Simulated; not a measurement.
# Hf2Pt: one candidate structure, part 3 of 3

Aim: relax Hf2Pt from this start, rutile type (P4_2/mnm, No. 136), and see where it ends.

DFT PBE, scalar-relativistic, plane waves, PAW. The steps go on from the part before.

## Step 4: Relaxing cell and atoms

Contents of input.yaml:

```yaml
crystal:
  lattice:
    - [6.1388881256, 0.0, 0.0]
    - [0.0, 6.1388881256, 0.0]
    - [0.0, 0.0, 4.0114609018]
  atoms:
    - { symbol: Hf, position: [0.3004654942, 0.3004654942, 0.0] }
    - { symbol: Hf, position: [0.1995345058, 0.8004654942, 0.5] }
    - { symbol: Hf, position: [0.6995345058, 0.6995345058, 0.0] }
    - { symbol: Hf, position: [0.8004654942, 0.1995345058, 0.5] }
    - { symbol: Pt, position: [0.0, 0.0, 0.0] }
    - { symbol: Pt, position: [0.5, 0.5, 0.5] }
basis:
  ecutwfc: 420
kpoints:
  mp_grid: { grid: [6, 6, 10] }
hamiltonian:
  xc: pbe
scf:
  occupations: { method: gaussian, width: 0.1 }
output:
  forces: true
  stress: true
  eigenvalues: true
relax:
  adjacent_minimum: "off"
  f_tol: 0.01
  max_steps: 80
  cell: { stress_tol: 0.05 }
```

On the command line:

```sh
$ dft run input.yaml --threads 1 --pin off --max-ram 2560MiB --backend cpu --events-out ev --progress --plain --runs-dir out
```

Log:

```text
Warning: RAYON_NUM_THREADS=1 ignored (pool sized by the plan → 1); use --threads N
Engine: dft, x86_64-unknown-linux-gnu
Pseudopotentials: kind: paw
Pseudopotential: Hf, paw, valence charge 26, recommended cutoff 420 eV (normal), Hf.paw
Pseudopotential: Pt, paw, valence charge 18, recommended cutoff 420 eV (normal), Pt.paw
Functional definition: PBE
  parameter kappa = 0.804
  parameter beta = 0.06672455060314922
  exchange = pbe_x(kappa = kappa, mu = beta*pi^2/3)
  correlation = pbe_c(beta = beta)
Crystal: 6 atoms, lattice volume = 151.176 Å³
Basis set: ecut = 420 eV, 2945 PW (Γ), exchange–correlation on 90×90×54 points (8 copies of the dense FFT grid, shifted against one another)
Bands: 84, of which v1, the nominal top of the filled ones, is band 70 counted from 1 (69 counted from 0)
Symmetry: 16 space group operations
Space group: P42/mnm (ITA 136), of the structure as read, at distance tolerance 5.3e-5 Å
k-points: 60 of 360
Non-local potential: Hf, projectors of the file, l = 0: 3, l = 1: 2, l = 2: 2, l = 3: 3
Non-local potential: Pt, projectors of the file, l = 0: 3, l = 1: 2, l = 2: 2, l = 3: 1
PAW form: soft (Blöchl's): semilocal exchange-correlation on the pseudo side does not see the compensation charge
PAW one-centre angular grid: Hf, 590 points (default); XC on 64 Gauss nodes
PAW one-centre angular grid: Pt, 590 points (default); XC on 64 Gauss nodes
Initial density: superposition of atomic densities (neutral atoms: chi_scale 0, normalization atom), corrected by the library's trained network
Initial wavefunctions: pseudopotential atomic-orbital guess
Functional: x = pbe(κ = 0.804, μ = 0.2195149727645171), c = pbe(β = 0.06672455060314922)
SCF iter   1: F=—  HF=-87932.284780 eV  |F-HF|=—  |Δ(HF+E_count)|=         —  Δρ=5.88e-3  dr2=8.23e-2  ethr=1.77e-3  ⟨swp⟩=4.7  Hψ=14881  notcnv=0  defer=1
preconditioner: auto → Kerker (q_TF=auto, 2.694 Å⁻¹)  [metal: Δε(μ)=0.011 eV  Ē_g=15.796 eV  σ=0.100 eV  W_gap=0.06  n_scr=46 (ndim 8)  ℏωp=32.5 eV  f_vac=0.000  D(μ)=8.15/eV (n_scr^D=70)]
SCF iter   2: F=—  HF=-87932.274162 eV  |F-HF|=—  |Δ(HF+E_count)|=   1.06e-2  Δρ=3.52e-3  dr2=3.97e-2  ethr=5.88e-5  ⟨swp⟩=1.1  Hψ=5829  notcnv=0  defer=2
SCF iter   3: F=—  HF=-87932.265084 eV  |F-HF|=—  |Δ(HF+E_count)|=   9.08e-3  Δρ=9.79e-4  dr2=2.97e-3  ethr=2.84e-5  ⟨swp⟩=2.0  Hψ=5180  notcnv=0  defer=2
SCF iter   4: F=—  HF=-87932.264438 eV  |F-HF|=—  |Δ(HF+E_count)|=   6.46e-4  Δρ=4.73e-4  dr2=4.31e-4  ethr=2.12e-6  ⟨swp⟩=2.0  Hψ=7572  notcnv=0  defer=2
SCF iter   5: F=—  HF=-87932.264296 eV  |F-HF|=—  |Δ(HF+E_count)|=   1.42e-4  Δρ=2.67e-4  dr2=1.60e-4  ethr=3.08e-7  ⟨swp⟩=2.0  Hψ=8794  notcnv=0  defer=2
SCF iter   6: F=—  HF=-87932.264263 eV  |F-HF|=—  |Δ(HF+E_count)|=   3.27e-5  Δρ=9.10e-5  dr2=1.94e-5  ethr=1.14e-7  ⟨swp⟩=2.0  Hψ=7470  notcnv=0  defer=2
SCF iter   7: F=—  HF=-87932.264263 eV  |F-HF|=—  |Δ(HF+E_count)|=   6.83e-7  Δρ=3.29e-5  dr2=1.79e-6  ethr=1.38e-8  ⟨swp⟩=2.0  Hψ=8233  notcnv=0  defer=2
SCF iter   8: F=—  HF=-87932.264263 eV  |F-HF|=—  |Δ(HF+E_count)|=   7.76e-8  Δρ=8.24e-6  dr2=1.34e-7  ethr=1.28e-9  ⟨swp⟩=2.0  Hψ=8565  notcnv=0  defer=2
SCF iter   9: F=-87932.264263 eV  HF=-87932.264263 eV  |F-HF|=5.82e-9  |Δ(HF+E_count)|=   1.05e-9  Δρ=2.26e-6  dr2=9.19e-9  ethr=7.14e-11  ⟨swp⟩=7.9  Hψ=18608  notcnv=0
SCF 1 converged in 9 iterations: F = -87932.264263 eV  dr2 = 9.19e-9
relax step   1: F+E_penalty+E_count = -87932.26426265 eV  Δ(F+E_penalty+E_count) = +0.000e0 eV  max|allowed force component| = 3.489e-3 eV/Å  Δτ_max = 0.0000 Å  P = +0.087 GPa  Ω = 151.176 Å³  (9 SCF iters, dr2 threshold 1.00e-7 eV, accepted)
Crystal: 6 atoms, lattice volume = 151.394 Å³
Initial density: handed on by an earlier stage of this run
Initial wavefunctions: those handed on with the density
iter 1 solved again at ethr=4.41e-6 eV; its pass at ethr=3.10e-3 eV (dr2=6.17e-3 eV) is discarded
SCF iter   1: F=—  HF=-87932.272474 eV  |F-HF|=—  |Δ(HF+E_count)|=         —  Δρ=1.90e-3  dr2=6.40e-3  ethr=4.41e-6  ⟨swp⟩=1.9  Hψ=22236  notcnv=0
preconditioner: auto → Kerker (q_TF=auto, 2.693 Å⁻¹)  [metal: Δε(μ)=0.008 eV  Ē_g=15.773 eV  σ=0.100 eV  W_gap=0.04  n_scr=46 (ndim 8)  ℏωp=32.5 eV  f_vac=0.000  D(μ)=8.69/eV (n_scr^D=72)]
SCF iter   2: F=—  HF=-87932.271368 eV  |F-HF|=—  |Δ(HF+E_count)|=   1.11e-3  Δρ=1.14e-3  dr2=2.39e-3  ethr=4.41e-6  ⟨swp⟩=1.3  Hψ=5071  notcnv=0
SCF iter   3: F=—  HF=-87932.270750 eV  |F-HF|=—  |Δ(HF+E_count)|=   6.18e-4  Δρ=1.96e-4  dr2=8.99e-5  ethr=1.71e-6  ⟨swp⟩=2.0  Hψ=6138  notcnv=0
SCF iter   4: F=—  HF=-87932.270736 eV  |F-HF|=—  |Δ(HF+E_count)|=   1.45e-5  Δρ=7.81e-5  dr2=9.93e-6  ethr=6.42e-8  ⟨swp⟩=2.6  Hψ=8669  notcnv=0
SCF iter   5: F=—  HF=-87932.270736 eV  |F-HF|=—  |Δ(HF+E_count)|=   1.05e-7  Δρ=3.21e-5  dr2=1.59e-6  ethr=7.09e-9  ⟨swp⟩=2.0  Hψ=8563  notcnv=0
SCF iter   6: F=-87932.270734 eV  HF=-87932.270734 eV  |F-HF|=1.54e-7  |Δ(HF+E_count)|=   1.66e-6  Δρ=1.58e-5  dr2=4.52e-7  ethr=4.29e-10  ⟨swp⟩=5.6  Hψ=20059  notcnv=0
SCF 2 converged in 6 iterations: F = -87932.270734 eV  dr2 = 4.52e-7
relax step   2: F+E_penalty+E_count = -87932.27073384 eV  Δ(F+E_penalty+E_count) = -6.471e-3 eV  max|allowed force component| = 1.511e-2 eV/Å  Δτ_max = 0.0139 Å  P = -0.065 GPa  Ω = 151.394 Å³  energy of the carried Pulay correction = -8.292e-5 eV  (6 SCF iters, dr2 threshold 6.00e-7 eV, accepted)
Crystal: 6 atoms, lattice volume = 150.228 Å³
Basis set: ecut = 420 eV, 2897 PW (Γ), exchange–correlation on 90×90×54 points (8 copies of the dense FFT grid, shifted against one another)
iter 1 solved again at ethr=2.30e-5 eV; its pass at ethr=3.10e-3 eV (dr2=3.22e-2 eV) is discarded
SCF iter   1: F=—  HF=-87932.285019 eV  |F-HF|=—  |Δ(HF+E_count)|=         —  Δρ=4.19e-3  dr2=3.08e-2  ethr=2.30e-5  ⟨swp⟩=2.0  Hψ=24469  notcnv=0
preconditioner: auto → Kerker (q_TF=auto, 2.696 Å⁻¹)  [metal: Δε(μ)=0.006 eV  Ē_g=15.781 eV  σ=0.100 eV  W_gap=0.03  n_scr=46 (ndim 8)  ℏωp=32.6 eV  f_vac=0.000  D(μ)=8.80/eV (n_scr^D=80)]
SCF iter   2: F=—  HF=-87932.279192 eV  |F-HF|=—  |Δ(HF+E_count)|=   5.83e-3  Δρ=2.44e-3  dr2=1.06e-2  ethr=2.20e-5  ⟨swp⟩=1.4  Hψ=5098  notcnv=0
SCF iter   3: F=—  HF=-87932.276805 eV  |F-HF|=—  |Δ(HF+E_count)|=   2.39e-3  Δρ=4.83e-4  dr2=4.17e-4  ethr=7.58e-6  ⟨swp⟩=2.1  Hψ=6940  notcnv=0
SCF iter   4: F=—  HF=-87932.276767 eV  |F-HF|=—  |Δ(HF+E_count)|=   3.78e-5  Δρ=2.40e-4  dr2=6.46e-5  ethr=2.98e-7  ⟨swp⟩=2.0  Hψ=9182  notcnv=0
SCF iter   5: F=—  HF=-87932.276725 eV  |F-HF|=—  |Δ(HF+E_count)|=   4.15e-5  Δρ=1.21e-4  dr2=1.95e-5  ethr=4.61e-8  ⟨swp⟩=2.0  Hψ=9139  notcnv=0
SCF iter   6: F=—  HF=-87932.276726 eV  |F-HF|=—  |Δ(HF+E_count)|=   2.00e-7  Δρ=3.44e-5  dr2=1.89e-6  ethr=1.39e-8  ⟨swp⟩=2.0  Hψ=7909  notcnv=0
SCF iter   7: F=-87932.276726 eV  HF=-87932.276726 eV  |F-HF|=3.75e-8  |Δ(HF+E_count)|=   3.56e-7  Δρ=9.80e-6  dr2=1.70e-7  ethr=1.89e-10  ⟨swp⟩=3.9  Hψ=22631  notcnv=0
SCF 3 converged in 7 iterations: F = -87932.276726 eV  dr2 = 1.70e-7
relax step   3: F+E_penalty+E_count = -87932.27672584 eV  Δ(F+E_penalty+E_count) = -5.992e-3 eV  max|allowed force component| = 1.827e-2 eV/Å  Δτ_max = 0.0194 Å  P = +0.633 GPa  Ω = 150.228 Å³  energy of the carried Pulay correction = +2.889e-4 eV  (7 SCF iters, dr2 threshold 2.65e-7 eV, accepted)
[... 12 lines left out ...]
relax step   4: F+E_penalty+E_count = -87932.26961014 eV  Δ(F+E_penalty+E_count) = +7.116e-3 eV  max|allowed force component| = 7.305e-2 eV/Å  Δτ_max = 0.0043 Å  P = -1.155 GPa  Ω = 152.397 Å³  energy of the carried Pulay correction = -4.526e-4 eV  (7 SCF iters, dr2 threshold 6.00e-7 eV, rejected (line search))
[... 14 lines left out ...]
relax step   5: F+E_penalty+E_count = -87932.27823039 eV  Δ(F+E_penalty+E_count) = -1.505e-3 eV  max|allowed force component| = 7.025e-3 eV/Å  Δτ_max = 0.0015 Å  P = -0.034 GPa  Ω = 151.132 Å³  energy of the carried Pulay correction = -1.677e-5 eV  (10 SCF iters, accepted)
[... 13 lines left out ...]
relax step   6: F+E_penalty+E_count = -87932.27829937 eV  Δ(F+E_penalty+E_count) = -6.898e-5 eV  max|allowed force component| = 3.490e-4 eV/Å  Δτ_max = 0.0028 Å  P = -0.002 GPa  Ω = 151.080 Å³  energy of the carried Pulay correction = -8.191e-7 eV  (9 SCF iters, accepted)
Basis set: ecut = 420 eV, 2945 PW (Γ), exchange–correlation on 90×90×60 points (8 copies of the dense FFT grid, shifted against one another)
Initial wavefunctions: pseudopotential atomic-orbital guess (no wavefunctions were taken with the density)
iter 1 solved again at ethr=6.14e-8 eV; its pass at ethr=3.10e-3 eV (dr2=8.60e-5 eV) is discarded
SCF iter   1: F=—  HF=-87932.278336 eV  |F-HF|=—  |Δ(HF+E_count)|=         —  Δρ=7.40e-5  dr2=9.58e-7  ethr=6.14e-8  ⟨swp⟩=3.0  Hψ=28553  notcnv=0
preconditioner: auto → Kerker (q_TF=auto, 2.694 Å⁻¹)  [metal: Δε(μ)=0.001 eV  Ē_g=15.771 eV  σ=0.100 eV  W_gap=0.01  n_scr=46 (ndim 8)  ℏωp=32.5 eV  f_vac=0.000  D(μ)=8.98/eV (n_scr^D=80)]
SCF iter   2: F=—  HF=-87932.278369 eV  |F-HF|=—  |Δ(HF+E_count)|=   3.26e-5  Δρ=3.81e-5  dr2=2.68e-7  ethr=6.85e-10  ⟨swp⟩=2.1  Hψ=8721  notcnv=0
SCF iter   3: F=—  HF=-87932.278373 eV  |F-HF|=—  |Δ(HF+E_count)|=   3.55e-6  Δρ=6.65e-6  dr2=1.43e-8  ethr=1.91e-10  ⟨swp⟩=2.0  Hψ=9263  notcnv=0
SCF iter   4: F=—  HF=-87932.278373 eV  |F-HF|=—  |Δ(HF+E_count)|=   6.84e-8  Δρ=2.26e-6  dr2=2.82e-9  ethr=1.02e-11  ⟨swp⟩=2.0  Hψ=9149  notcnv=0
SCF iter   5: F=—  HF=-87932.278373 eV  |F-HF|=—  |Δ(HF+E_count)|=   3.32e-9  Δρ=3.34e-7  dr2=1.04e-10  ethr=2.02e-12  ⟨swp⟩=2.0  Hψ=9143  notcnv=0
SCF iter   6: F=-87932.278373 eV  HF=-87932.278373 eV  |F-HF|=2.91e-11  |Δ(HF+E_count)|=  7.28e-11  Δρ=1.46e-7  dr2=3.78e-11  ethr=1.00e-12  ⟨swp⟩=4.0  Hψ=17888  notcnv=0
SCF 7 converged in 6 iterations: F = -87932.278373 eV  dr2 = 3.78e-11
relax step   7: F+E_penalty+E_count = -87932.27837266 eV  Δ(F+E_penalty+E_count) = -7.329e-5 eV  max|allowed force component| = 2.943e-5 eV/Å  Δτ_max = 0.0000 Å  P = -0.003 GPa  Ω = 151.080 Å³  stress off target by 7.35e-3 GPa  SCF on the basis re-selected at this cell (its energy is not comparable with the rows above)  (6 SCF iters)
basis re-selected at this cell: Δ(F+E_penalty+E_count) = -7.329e-5 eV, ΔP = -0.000 GPa vs the last step (what re-selecting the basis moved, of the pressure what is left beyond the Pulay correction that the steps carried, after the strain that the cell walked since its last selection, with what the two solves' SCF thresholds leave and, on support functions, any second-order correction that the steps lacked; it is no measure of the basis error at this ecutwfc). The dense FFT grid was sized anew with the basis: this SCF ran on 45×45×30 points, the steps before it on 45×45×27, so part of this shift can come from that change (see relax.cell in the input reference). This SCF's stress stands 7.35e-3 GPa from its target on what of the cell is left free (relax.cell.stress_tol is 5.00e-2 GPa) and its largest allowed force component is 2.94e-5 eV/Å (relax.f_tol is 1.00e-2 eV/Å): within both
SCF converged after 6 iterations
Free energy (F): -87932.278373 eV
Harris-Foulkes:  -87932.278373 eV  (|F-HF|=2.91e-11)
Internal energy: -87932.233476 eV  (E = F + TS)
E sigma→0 (E₀):  -87932.255924 eV
Entropy (-TS):   -0.044897 eV (-7.483 meV/atom)
Fermi energy:    16.212824 eV
--- Per-component energies (eV) ---
  E_band       = -883.506223
  E_kinetic    = 2957.535261
  E_local      = -28259.261045  (includes V_loc(G=0)·N_el)
  E_nonlocal   = -4584.894696
  E_hartree    = 12775.314128
  E_xc         = -1720.195400
  E_vxc        = -1665.276109  (∫ρ·V_xc dr)
  E_paw        = -46615.168625  (= ΣΔE_a)
  E_vpaw       = 5117.762321  (= ΣTr[D̂ρ^β])
  E_aug_tail   = 0.000372  (compensation charges beyond the density's cutoff)
  E_ewald      = -22485.563469
  E_smearing   = -0.044897  (= −TS)
  E_closure    = -0.000000  (closes the sum)
  Σ components = -87932.278373   (vs F -87932.278373, Δ=0.00e0)
--- Forces (eV/Å), atoms counted from 1 ---
  atom   1  Hf     0.00002943     0.00002943     0.00000000
  atom   2  Hf    -0.00002943     0.00002943     0.00000000
  atom   3  Hf    -0.00002943    -0.00002943     0.00000000
  atom   4  Hf     0.00002943    -0.00002943     0.00000000
  atom   5  Pt    -0.00000000     0.00000000     0.00000000
  atom   6  Pt    -0.00000000     0.00000000     0.00000000
  max |Σ_I F_I| component: 6.94e-18 eV/Å
--- Stress (GPa, compression-positive) ---
       -0.000441       0.000000       0.000000
        0.000000      -0.000441       0.000000
        0.000000       0.000000      -0.007354
  P = ⅓ Tr σ = -0.0027 GPa (-0.027 kbar)
--- Band table (eV; the first three rows and the last of 60) ---
  k-point 0: bands = ["-83.3364", "-83.3364", "-46.6625", "-46.6552", "-46.6552", "-46.6550", "-37.6288", "-37.6288", "-37.5554", "-37.5550", "-37.4602", "-37.4602", "-15.4116", "-15.3687", "-15.3687", "-15.3522", "-15.3092", "-15.2927", "-15.2652", "-15.2652", "-15.2478", "-15.2189", "-15.1210", "-15.1210", "3.3431", "3.3440", "3.3444", "3.3458", "3.3458", "3.3465", "3.3465", "3.3510", "3.3704", "3.3742", "3.3840", "3.3840", "3.3934", "3.3950", "3.3950", "3.3978", "3.3978", "3.4017", "3.4067", "3.4110", "3.4262", "3.4280", "3.4384", "3.4470", "3.4484", "3.4484", "3.4508", "3.4508", "8.4710", "10.3823", "11.2018", "11.2018", "11.2928", "11.3711", "11.6933", "11.7087", "11.9216", "12.0072", "12.0072", "12.2339", "13.0160", "13.0160", "15.0002", "15.0792", "16.1254", "16.5931", "16.5931", "16.7558", "16.9658", "17.9959", "17.9959", "18.1209", "18.4936", "18.4936", "18.7919", "19.4283", "19.4670", "19.4729", "19.5686", "19.7008"]
  k-point 1: bands = ["-83.3364", "-83.3364", "-46.6624", "-46.6553", "-46.6551", "-46.6551", "-37.6288", "-37.6288", "-37.5552", "-37.5548", "-37.4604", "-37.4604", "-15.4089", "-15.3682", "-15.3682", "-15.3493", "-15.3115", "-15.2931", "-15.2649", "-15.2649", "-15.2485", "-15.2246", "-15.1224", "-15.1224", "3.3435", "3.3441", "3.3443", "3.3455", "3.3455", "3.3468", "3.3468", "3.3504", "3.3708", "3.3744", "3.3838", "3.3838", "3.3934", "3.3950", "3.3950", "3.3980", "3.3980", "3.4013", "3.4069", "3.4109", "3.4268", "3.4285", "3.4378", "3.4458", "3.4476", "3.4476", "3.4508", "3.4508", "8.5878", "10.4163", "11.1479", "11.1479", "11.3480", "11.4422", "11.6738", "11.6873", "11.8994", "11.9662", "11.9662", "12.2227", "13.2309", "13.2309", "14.7520", "15.3082", "16.1535", "16.5423", "16.5423", "16.7479", "16.7542", "17.8966", "17.9668", "17.9668", "18.5973", "18.5973", "18.7953", "19.1446", "19.3860", "19.6265", "19.6265", "19.6369"]
  k-point 2: bands = ["-83.3364", "-83.3363", "-46.6622", "-46.6561", "-46.6548", "-46.6548", "-37.6287", "-37.6287", "-37.5547", "-37.5543", "-37.4611", "-37.4611", "-15.4012", "-15.3669", "-15.3669", "-15.3416", "-15.3183", "-15.2934", "-15.2639", "-15.2639", "-15.2510", "-15.2401", "-15.1260", "-15.1260", "3.3432", "3.3445", "3.3451", "3.3451", "3.3451", "3.3473", "3.3473", "3.3487", "3.3719", "3.3748", "3.3832", "3.3832", "3.3935", "3.3954", "3.3954", "3.3984", "3.3984", "3.4002", "3.4073", "3.4106", "3.4285", "3.4298", "3.4361", "3.4426", "3.4457", "3.4457", "3.4504", "3.4504", "8.9281", "10.5108", "11.0650", "11.0650", "11.4951", "11.6230", "11.6310", "11.6321", "11.8385", "11.8521", "11.8521", "12.1784", "13.7725", "13.7725", "14.4777", "15.5510", "16.1452", "16.2368", "16.3952", "16.3952", "16.7528", "17.4009", "18.0059", "18.0059", "18.6704", "18.6704", "18.6885", "18.8005", "19.1542", "19.3503", "19.3503", "19.6068"]
  k-point 59: bands = ["-83.3363", "-83.3363", "-46.6597", "-46.6597", "-46.6543", "-46.6543", "-37.6286", "-37.6286", "-37.5532", "-37.5532", "-37.4628", "-37.4628", "-15.3923", "-15.3923", "-15.3484", "-15.3484", "-15.3411", "-15.3411", "-15.2423", "-15.2423", "-15.2347", "-15.2347", "-15.1362", "-15.1362", "3.3438", "3.3438", "3.3438", "3.3438", "3.3469", "3.3469", "3.3481", "3.3481", "3.3750", "3.3750", "3.3822", "3.3822", "3.3975", "3.3975", "3.3981", "3.3981", "3.3984", "3.3984", "3.4064", "3.4064", "3.4290", "3.4290", "3.4369", "3.4369", "3.4419", "3.4419", "3.4484", "3.4484", "10.8056", "10.8056", "11.1949", "11.1949", "11.2511", "11.2511", "11.5102", "11.5102", "11.5852", "11.5852", "12.3192", "12.3192", "13.8357", "13.8357", "14.5449", "14.5449", "15.6644", "15.6644", "17.2351", "17.2351", "17.5168", "17.5168", "17.5875", "17.5875", "17.8538", "17.8538", "18.3111", "18.3111", "19.0939", "19.0939", "19.4204", "19.4204"]
--- Relaxed structure (6 steps of the walk, 5 accepted, 1 SCFs on fresh bases) ---
  F+E_penalty+E_count = -87932.27837266 eV   max|allowed force component| = 2.943e-5 eV/Å   (the final SCF, on the basis selected at the relaxed cell)
  cell:  # Å, volume = 151.0798 Å³
    - [6.014669099513643, -2.1639181009556715e-33, 0.0]
    - [-1.9419777829089362e-33, 6.014669099513643, 0.0]
    - [0.0, 0.0, 4.1762148116305555]
  atoms:
    - { symbol: Hf, position: [0.3047815435455471, 0.3047815435455471, 0.0] }
    - { symbol: Hf, position: [0.19521845645445296, 0.8047815435455471, 0.49999999999999994] }
    - { symbol: Hf, position: [0.6952184564544528, 0.6952184564544528, 0.0] }
    - { symbol: Hf, position: [0.8047815435455471, 0.19521845645445296, 0.49999999999999994] }
    - { symbol: Pt, position: [-2.472569967760017e-19, 1.0008021298076212e-19, 0.0] }
    - { symbol: Pt, position: [0.49999999999999994, 0.49999999999999994, 0.49999999999999994] }
```

Wall time 6.2 min (1 thread of Intel Xeon Platinum 8375C at 2.90GHz (Ice Lake), shared host); peak memory 0.86 GiB.

Relaxation path:

```
step  energy from step 1 (eV/cell)  largest force component (eV/Å)  pressure (GPa)  volume (Å³)
   1                        0.0000                          0.0035            0.09       151.18
   2                       -0.0065                          0.0151           -0.06       151.39
   3                       -0.0125                          0.0183            0.63       150.23
   4                       -0.0053                          0.0730           -1.15       152.40
   5                       -0.0140                          0.0070           -0.03       151.13
   6                       -0.0140                          0.0003            0.00       151.08
   7                       -0.0141                          0.0000            0.00       151.08
```

Step 1 is the start. Step 7 repeats the geometry before it on a plane-wave basis chosen anew for that cell, so its energy need not be comparable with the rows above. Step 4 was tried and not accepted.

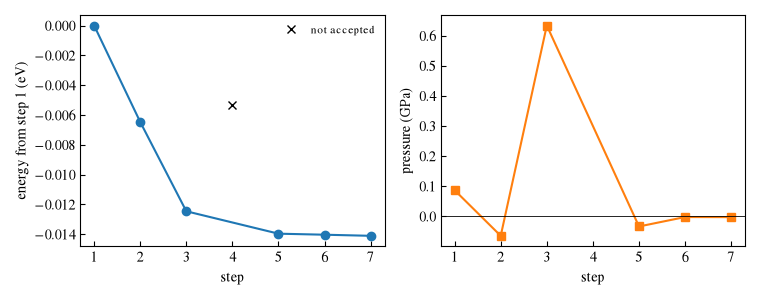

Energy and pressure along the relaxation.

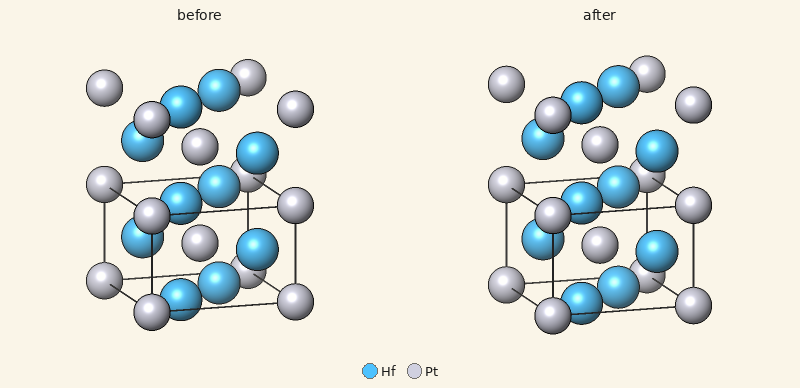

Before and after, at one scale.

|  | before | after | change |
| --- | --- | --- | --- |
| a (Å) | 6.139 | 6.015 | -2.0 % |
| b (Å) | 6.139 | 6.015 | -2.0 % |
| c (Å) | 4.011 | 4.176 | +4.1 % |
| volume (Å³/atom) | 25.20 | 25.18 | -0.1 % |
| shortest distance (Å) | 2.609 | 2.592 | -0.6 % |
| space group (0.01 Å) | P4_2/mnm | P4_2/mnm | same |

The run keeps the 16 symmetry operations of the start, so it could not have lowered the symmetry.

## Step 5: Results

The summary covers parts 1 to 3. Changes of volume or cell count from the first structure of part 1.

Formation energies count from the elements, computed with the same settings in runs not shown here.

| quantity | value |
| --- | --- |
| cell | a = 6.015 Å, b = 6.015 Å, c = 4.176 Å, α = 90.00°, β = 90.00°, γ = 90.00° |
| space group | P4_2/mnm (No. 136) |
| volume | 25.18 Å³/atom |
| gap on the mesh | none (metal) |
| formation energy from the elements | -0.129 eV/atom |

In words: The space group stayed P4_2/mnm, and from the first guess the volume went from 19.25 to 25.18 Å³/atom. With -0.13 eV/atom it lies under the elements, which doesn't yet make it stable against other compounds of them. The runs treat Hf, Pt without spin-orbit coupling.
